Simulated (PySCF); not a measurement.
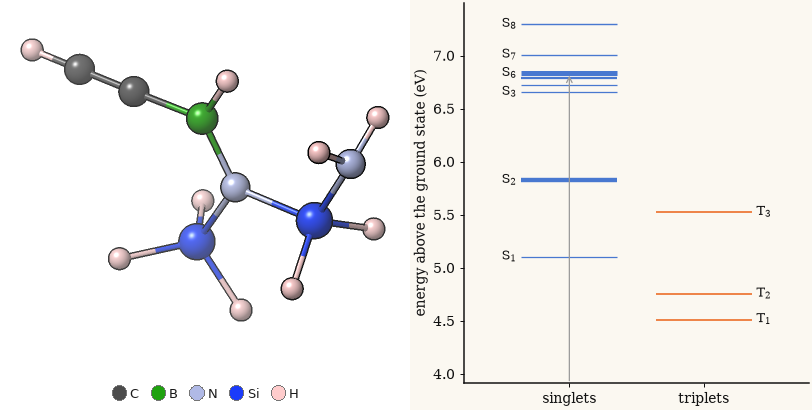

State diagram of C₂H₉BN₂Si₂, SMILES C#CBN([SiH3])[SiH2]N. Vertical TDDFT excitations, CAM-B3LYP/def2-SVPD with PySCF, at a GFN2-xTB geometry (no frequency check), gas phase. Triplets in the Tamm-Dancoff approximation; only the lowest 8 singlets and 3 triplets were computed. Thicker singlet lines are brighter; the arrow marks the brightest. S0, at zero, lies below the range drawn.

Question: What character does the calculation give T1?

Answer: Mainly HOMO−1 → LUMO (57 %).

Question: What are the energy, strength and character of the state that the arrow marks?

Answer: S6 at 6.83 eV (181 nm), f = 0.141, mixed, the largest part being HOMO → LUMO+1 (33 %) (S5 lies within 0.06 eV, too close to order).

Question: How many of the triplet levels drawn lie below S1?

Answer: 2 of 3 (T1 4.51 eV, T2 4.75 eV, T3 5.52 eV; S1 5.10 eV).

Note: the tight-binding geometry is rougher than a DFT one and adds to the error; one conformer of a flexible molecule; core orbitals are frozen in the response.

Time and hardware: the TDDFT CAM-B3LYP/def2-SVPD run behind this (16 atoms in its input) took 83 s on one thread of Arm Neoverse N1, with a peak memory of 1 GiB. The host was shared, so the time is rough.
